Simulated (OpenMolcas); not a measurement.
**Run report: NF3, excited-state calculation**

- system: NF3, SMILES FN(F)F
- method: CASPT2/STO-3G (OpenMolcas 26.06)

The run did not end well. The geometry comes from this level: PBE0-D4/def2-TZVP.

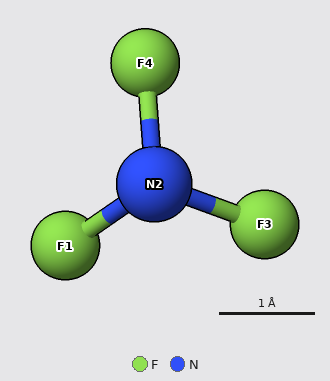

Fig. 1: The input geometry (ball-and-stick view, seen at a tilt; atoms are numbered from 1 in the order of the input). Bond lengths as drawn: F–N 1.36 Å.

**Input file**
```
&GATEWAY
  Coord
  4
  angstrom
  F        0.614010       0.000340       1.066930
  N        0.353420      -0.074150      -0.266250
  F       -0.636280      -1.006490      -0.312240
  F       -0.331150       1.080310      -0.488440
  Basis=STO-3G
  Group=NoSym
  RICD

&SEWARD

&RASSCF
  FileOrb=$CurrDir/step2.RasOrb
  Spin=1
  Nactel=4 0 0
  Inactive=15
  Ras2=4
  CIRoot=2 2 1
  LevShft=0
  OrbListing=Nothing

&CASPT2
  RMultistate=all
  IPEA=0
  Imaginary=0.1
```

Run on 1 thread of AMD EPYC (Zen 3), 128 GiB of memory available, shared host.

Launched with:
```bash
export MOLCAS_MEM=1860
pymolcas step12.input > step12.log
```

**What the program printed**
```
--- Start Module: gateway ---

                                              &GATEWAY

                       available to each process: 1.9 GB of memory, 1 thread

++    Symmetry information:
      ---------------------

                    Character Table for C1

                             E
                    a        1  x, y, xy, Rz, z, xz, Ry, yz, Rx, I
--

++    Basis set information:
      ----------------------

      Basis set label: F.STO-3G.........

      Electronic valence basis set:
      ------------------
      Associated Effective Charge   9.000000 au
      Associated Actual Charge      9.000000 au
      Nuclear Model: Point charge

      Shell  nPrim  nBasis  Cartesian Spherical Contaminant
         s       6       2        X
         p       3       1        X

      Basis set label: N.STO-3G.........

      Electronic valence basis set:
      ------------------
      Associated Effective Charge   7.000000 au
      Associated Actual Charge      7.000000 au
      Nuclear Model: Point charge

      Shell  nPrim  nBasis  Cartesian Spherical Contaminant
         s       6       2        X
         p       3       1        X

      Basis set label: F.STO-3G.........

      Electronic valence basis set:
      ------------------
      Associated Effective Charge   9.000000 au
      Associated Actual Charge      9.000000 au
      Nuclear Model: Point charge

      Shell  nPrim  nBasis  Cartesian Spherical Contaminant
         s       6       2        X
         p       3       1        X
--

++    Molecular structure info:
      -------------------------

                    ************************************************
                    **** Cartesian Coordinates / bohr, angstrom ****
                    ************************************************

     Center  Label                x              y              z                     x              y              z
        1      F1               1.160311       0.000643       2.016205              0.614010       0.000340       1.066930
        2      N2               0.667867      -0.140123      -0.503140              0.353420      -0.074150      -0.266250
        3      F3              -1.202395      -1.901990      -0.590048             -0.636280      -1.006490      -0.312240
        4      F4              -0.625783       2.041490      -0.923018             -0.331150       1.080310      -0.488440

                    ***************************************
                    *    InterNuclear Distances / bohr    *
                    ***************************************

               1 F1            2 N2            3 F3            4 F4
    1 F1       0.000000
    2 N2       2.570878        0.000000
    3 F3       3.999368        2.570916        0.000000
    4 F4       3.999278        2.570849        3.999299        0.000000

                    *******************************************
                    *    InterNuclear Distances / angstrom    *
                    *******************************************

               1 F1            2 N2            3 F3            4 F4
    1 F1       0.000000
    2 N2       1.360450        0.000000
    3 F3       2.116375        1.360470        0.000000
    4 F4       2.116327        1.360435        2.116338        0.000000

                    **************************************
                    *    Valence Bond Angles / degree    *
                    **************************************
                          Atom centers                 Phi
                      1 F1       2 N2       3 F3       102.12
                      1 F1       2 N2       4 F4       102.12
                      3 F3       2 N2       4 F4       102.12
--

            Nuclear Potential Energy            134.27605955 au

--- Stop Module: gateway /rc=_RC_ALL_IS_WELL_ ---

--- Start Module: seward ---

                                              &SEWARD

                       available to each process: 1.9 GB of memory, 1 thread

               SEWARD will generate:
                  Multipole Moment integrals up to order  2
                  Kinetic Energy integrals
                  Nuclear Attraction integrals (point charge)
                  One-Electron Hamiltonian integrals
                  Velocity integrals
                  Orbital angular momentum around ( -0.0470   0.0099   0.0354 )
                  Velocity quadrupole around ( -0.0470   0.0099   0.0354 )
                  RI decomposed two-electron repulsion integrals stored Cholesky style
                   - acCD auxiliary basis
                   - CD Threshold:   1.00E-04

                   Integrals are discarded if absolute value <: 1.00E-14
                   Integral cutoff threshold is set to       <: 1.00E-16

            Nuclear Potential Energy            134.27605955 au

      Basis set specifications :
      Symmetry species         a
      Basis functions           20

--- Stop Module: seward /rc=_RC_ALL_IS_WELL_ ---
--- Module seward spent 1 second ---

--- Start Module: rasscf ---

                                              &RASSCF

                       available to each process: 1.9 GB of memory, 1 thread

      Header of the ONEINT file:
      --------------------------

      OrdInt status: non-squared

      Cartesian coordinates in angstrom:
      -----------------------------------------------------
      No.  Label        X            Y            Z
      -----------------------------------------------------
       1   F1         0.61401000   0.00034000   1.06693000
       2   N2         0.35342000  -0.07415000  -0.26625000
       3   F3        -0.63628000  -1.00649000  -0.31224000
       4   F4        -0.33115000   1.08031000  -0.48844000
      -----------------------------------------------------
      Nuclear repulsion energy =  134.27605955

++    Wave function specifications:
      -----------------------------

      Number of closed shell electrons          30
      Number of electrons in active shells       4
      Max number of holes in RAS1 space          0
      Max nr of electrons in RAS3 space          0
      Number of inactive orbitals               15
      Number of active orbitals                  4
      Number of secondary orbitals               1
      Spin quantum number                      0.0
      State symmetry                             1
--

++    Orbital specifications:
      -----------------------

      Symmetry species                           1
                                                 a
      Frozen orbitals                            0
      Inactive orbitals                         15
      Active orbitals                            4
      RAS1 orbitals                              0
      RAS2 orbitals                              4
      RAS3 orbitals                              0
      Secondary orbitals                         1
      Deleted orbitals                           0
      Number of basis functions                 20
--

++    CI expansion specifications:
      ----------------------------

      Number of CSFs                            20
      Number of spin combinations               21
      Number of determinants                    36
      Number of root(s) required                 2
      Root chosen for geometry opt.              2
      CI roots used                              1     2
      weights                                0.500 0.500
      highest root included in the CI            2
      max. size of the explicit Hamiltonian     20
--

++    Optimization specifications:
      ----------------------------

      RASSCF algorithm: LK RI/DF
      Maximum number of macro iterations       200
      Maximum number of SX iterations          100
      Threshold for RASSCF energy            1.000E-08
      Threshold for max MO rotation          1.000E-01
      Threshold for max BLB element          1.000E-04
      Level shift parameter                  0.000E+00
      Make Quasi-Newton update
--

      The MO-coefficients are taken from the file:
      step2.RasOrb
      Title: RASSCF average (pseudo-natural) orbitals

      Total molecular charge    0.00

      ************************************************************************************************************************
      *                                            Wave function control section                                             *
      ************************************************************************************************************************

                                         RASSCF iterations: Energy and convergence statistics
                                         ----------------------------------------------------

          iter iter root      energy       change     param      element    value   shift minimum  type update hh:mm:ss
 Nr of preliminary CI iterations:   1
        1   1    3    0  -347.57614188    0.00E+00   5.40E-06   12  20 1 -2.39E-06   0.00   0.00    SX    NO    0:00:00
        2   1    3    0  -347.57614188   -5.21E-11   2.77E-06   12  18 1 -1.25E-06   0.00   0.00    SX    NO    0:00:00
        3   1    3    0  -347.57614188   -1.55E-11   1.88E-06   12  18 1 -7.61E-07   0.00   0.00    SX    NO    0:00:00
        4   1    2    0  -347.57614188   -2.56E-12   1.28E-06   12  18 1 -4.96E-07   0.00   0.00    SX    NO    0:00:00
      Convergence after  4 iterations
        5   1    2    0  -347.57614188   -2.50E-12   1.28E-06   12  18 1 -3.43E-07   0.00   0.00    SX    NO    0:00:00

      ************************************************************************************************************************
                                                      Wave function printout:
                       occupation of active orbitals, and spin coupling of open shells (u,d: Spin up or down)
      ************************************************************************************************************************

      Note: transformation to natural orbitals
      has been made, which may change the order of the CSFs.

      printout of CI-coefficients larger than  0.05 for root  1
      energy=    -347.765264
      conf/sym  1111     Coeff  Weight
             1  2200  -0.98639 0.97297
             9  ud20   0.07088 0.00502
            12  0220   0.13236 0.01752

      printout of CI-coefficients larger than  0.05 for root  2
      energy=    -347.387019
      conf/sym  1111     Coeff  Weight
             3  2u0d  -0.98419 0.96863
            10  udud   0.08997 0.00809
            18  0u2d  -0.12939 0.01674

      Natural orbitals and occupation numbers for root  1
      sym 1:   1.953108   1.997781   0.046830   0.002281

      Natural orbitals and occupation numbers for root  2
      sym 1:   1.953739   1.046500   0.047285   0.952476

      ************************************************************************************************************************
      *                                                    Final results                                                     *
      ************************************************************************************************************************

++    Final optimization conditions:
      ------------------------------

      Average CI energy                            -347.57614188
      RASSCF energy for state  2                   -347.38701935
      Super-CI energy                                -0.00000000
      RASSCF energy change                           -0.00000000
      Max change in MO coefficients               1.374E-06
      Max non-diagonal density matrix element     1.282E-06
      Maximum BLB matrix element                 -3.431E-07
      (orbital pair  12,  18 in symmetry   1)
      Norm of electronic gradient            1.208E-01
--

      Final state energy(ies):
      ------------------------

::    RASSCF root number  1 Total energy:   -347.76526441
::    RASSCF root number  2 Total energy:   -347.38701935
      Von Neumann Entropy (Root   1) =  0.17300

      Mulliken population analysis for root number:  1
      -----------------------------------------------

++    Molecular charges:
      ------------------

      Mulliken charges per centre
      ---------------------------

                F1      N2      F3      F4
      Total    9.0896  6.7224  9.0334  9.1545

      N-E     -0.0896  0.2776 -0.0334 -0.1545

      Total electronic charge=   34.000000

      Total            charge=   -0.000000
--

      Expectation values of various properties for root number:  1
      -----------------------------------------------------------

++    Molecular properties:
      ---------------------

      Charge (e):
                      =   -0.0000
      Dipole Moment (debye):
      Origin of the operator (angstrom)=   -0.0249    0.0052    0.0187
                   X= -2.2595E-01               Y= -4.3272E-01               Z=  1.4824E-01           Total=  5.1017E-01
      Quadrupole Moment (debye*angstrom):
      Origin of the operator (angstrom)=   -0.0249    0.0052    0.0187
                  XX= -1.7531E+01              XY=  2.9787E-01              XZ= -8.7522E-03              YY= -1.7713E+01
                  YZ=  2.0549E-01              ZZ= -1.7683E+01
      In traceless form (debye*angstrom)
                  XX=  1.6677E-01              XY=  4.4680E-01              XZ= -1.3128E-02              YY= -1.0543E-01
                  YZ=  3.0824E-01              ZZ= -6.1339E-02
--

      Von Neumann Entropy (Root   2) =  1.15934

      Mulliken population analysis for root number:  2
      -----------------------------------------------

++    Molecular charges:
      ------------------

      Mulliken charges per centre
      ---------------------------

                F1      N2      F3      F4
      Total    9.0764  7.0722  9.0792  8.7722

      N-E     -0.0764 -0.0722 -0.0792  0.2278

      Total electronic charge=   34.000000

      Total            charge=   -0.000000
--

      Expectation values of various properties for root number:  2
      -----------------------------------------------------------

++    Molecular properties:
      ---------------------

      Charge (e):
                      =   -0.0000
      Dipole Moment (debye):
      Origin of the operator (angstrom)=   -0.0249    0.0052    0.0187
                   X= -9.8643E-01               Y=  1.5274E+00               Z= -2.2493E-01           Total=  1.8321E+00
      Quadrupole Moment (debye*angstrom):
      Origin of the operator (angstrom)=   -0.0249    0.0052    0.0187
                  XX= -1.7202E+01              XY= -3.0594E-01              XZ=  4.2334E-02              YY= -1.5902E+01
                  YZ= -8.3507E-01              ZZ= -1.7070E+01
      In traceless form (debye*angstrom)
                  XX= -7.1635E-01              XY= -4.5891E-01              XZ=  6.3500E-02              YY=  1.2341E+00
                  YZ= -1.2526E+00              ZZ= -5.1778E-01
--

      Average orbitals are written to the RASORB file
      Natural orbitals for root   1 are written to the RASORB.1 file
      Natural orbitals for root   2 are written to the RASORB.2 file
      Spin density orbitals for root   1 are written to the SPDORB.1 file
      Spin density orbitals for root   2 are written to the SPDORB.2 file

--- Stop Module: rasscf /rc=_RC_ALL_IS_WELL_ ---
--- Module rasscf spent 1 second ---

--- Start Module: caspt2 ---

                                              &CASPT2

                       available to each process: 1.9 GB of memory, 1 thread

++    Wave function specifications:
      -----------------------------

      Number of closed shell electrons          22
      Number of electrons in active shells       4
      Max number of holes in RAS1 space          0
      Max number of electrons in RAS3 space      0
      Number of inactive orbitals               11
      Number of active orbitals                  4
      Number of secondary orbitals               1
      Spin quantum number                      0.0
      State symmetry                             1
      Number of CSFs                            20
      Number of CASSCF root(s) available         2
      CASPT2 state passed to geometry opt.       2
      A file JOBMIX will be created
      This is a MULTI-STATE CASSCF reference
      Number of CI roots used                    2
      These are:                                 1   2
      Off-diagonal elements of Heff are computed
--

++    Orbital specifications:
      -----------------------

      Symmetry species                           1
                                                 a
      Frozen orbitals                            4
      Inactive orbitals                         11
      Active orbitals                            4
      Secondary orbitals                         1
      Deleted orbitals                           0
      Number of basis functions                 20
--

++    CASPT2 specifications:
      ----------------------

      Type of calculation                        RMS-CASPT2
      Fock operator                              state-specific
      IPEA shift                                 0.00
      Real shift                                 0.00
      Imaginary shift                            0.10
      The input orbitals will be transformed to quasi-canonical
      The input states will be rotated to diagonalize the Fock operator
--

--------------------------------------------------------------------------------
 Estimated memory requirements:
  POLY3 :                   250840
  RHS:                      252432
  SIGMA :                   252816
  PRPCTL:                        0
 Available workspace:    232490123

  H0 in the original model space basis:
                1               2
   1      -21.01996510      0.01384020
   2        0.01384020    -20.32102930

  H0 eigenvectors:
                1               2
   1        0.99980416      0.01979018
   2       -0.01979018      0.99980416

++ CASPT2 computation for group   1

********************************************************************************
 Multi-State initialization phase begins for group   1
--------------------------------------------------------------------------------
********************************************************************************
 Compute H0 matrices for state    1
--------------------------------------------------------------------------------
--------------------------------------------------------------------------------
 H0 matrices have been computed.

********************************************************************************
  CASPT2 EQUATION SOLUTION
--------------------------------------------------------------------------------
 Invalid disk address                    -8
 I/O error in DaFile_checkarg
 Unit =                    45

--- Stop Module: caspt2 /rc=-6 ---

.########################.
.# Non-zero return code #.
.########################.

    Timing: Wall=3.52 User=2.91 System=0.51
```

**What the run reported**

```tsv
quantity	value
outcome	ended with an error
basis functions	20
wall time	4.2 s
peak memory	0.081 GiB
```

Settings chosen away from the usual ones: lsh set to 0.0 (from default). The run ended with an error.
